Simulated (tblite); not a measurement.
Run report: C₃H₇FGeO₂, geometry relaxation (part 4 of 4)

The same run, continued: C₃H₇FGeO₂, SMILES FC[C@@H]1C[O][GeH2][O]1; GFN2-xTB geometry optimisation, gas phase (tblite 0.8.0). It belongs to a series of runs on one base structure; here: H on C replaced by CH2F.

Geometry of the input (Å):
```
F  -2.2501  0.4077  1.3120
C  -1.8723  -0.2724  0.1580
C  -0.3351  -0.2918  0.2174
C  0.2385  1.0836  0.2081
O  1.6174  0.9839  0.2293
Ge 1.8947  -0.5251  -0.6931
O  0.1658  -0.9985  -0.8833
H  -2.1934  -1.3144  0.1708
H  -2.2391  0.2968  -0.7021
H  -0.0708  -0.8000  1.1688
H  -0.1552  1.7426  -0.5634
H  -0.0416  1.5402  1.1934
H  2.6722  -1.5409  0.2138
H  2.5684  -0.3122  -2.0520
```

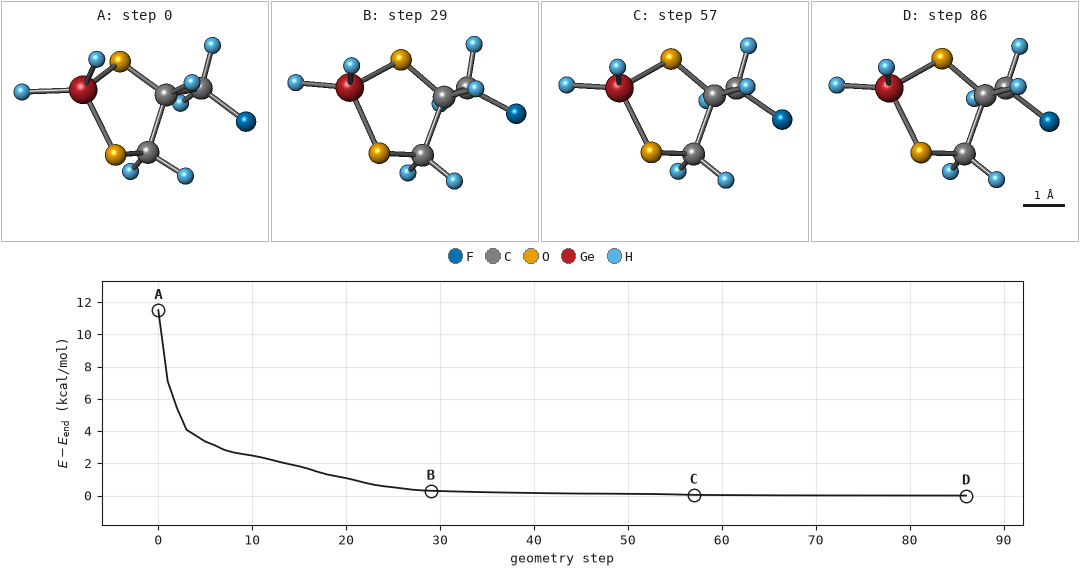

Figure 1. Frames of the relaxation (ball-and-stick view, seen at a tilt) above the curves, on which the letters mark them (steps are counted from 0).

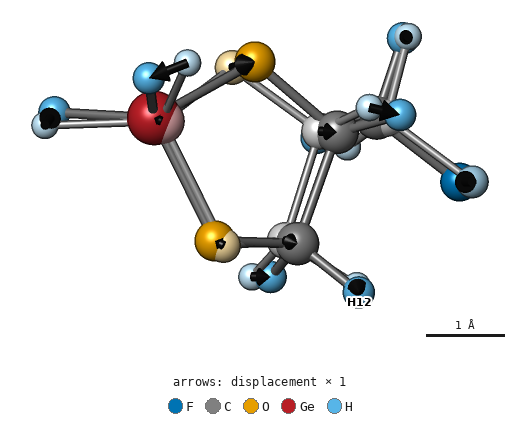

Figure 2. Start (faint) and end (solid) with the displacements as black arrows, at true length (ball-and-stick view, seen at a tilt). The two geometries are laid on each other by the best rigid fit. The energy falls by 11.5 kcal/mol in 86 geometry steps. Largest force component: 2.4 eV/Å at the start, 0.009 eV/Å at the end. The largest moves after the best rigid fit, 0.54 Å, are those of H13 and H14. Largest moves by element: H 0.54 Å, F 0.53 Å, O 0.51 Å, C 0.25 Å, Ge 0.10 Å. Among the contacts that change: Ge6–H13 1.568 → 1.502 Å, C3–C4 1.490 → 1.543 Å, C4–H12 1.121 → 1.091 Å, C4–O5 1.383 → 1.412 Å. Among the angles that change: C3–O7–Ge6 97.3° → 111.5°, C4–O5–Ge6 102.0° → 111.1°, F1–C2–C3 104.2° → 109.9°. (Atoms are counted from 1 in the order of the input.)

### Results in brief

```csv
quantity,value
outcome,converged
total energy,−675.3589 eV
wall time,0.71 s
peak memory,0.18 GiB
```

Hardware used: one thread of Intel Xeon Platinum 8375C. The host was shared with other jobs.
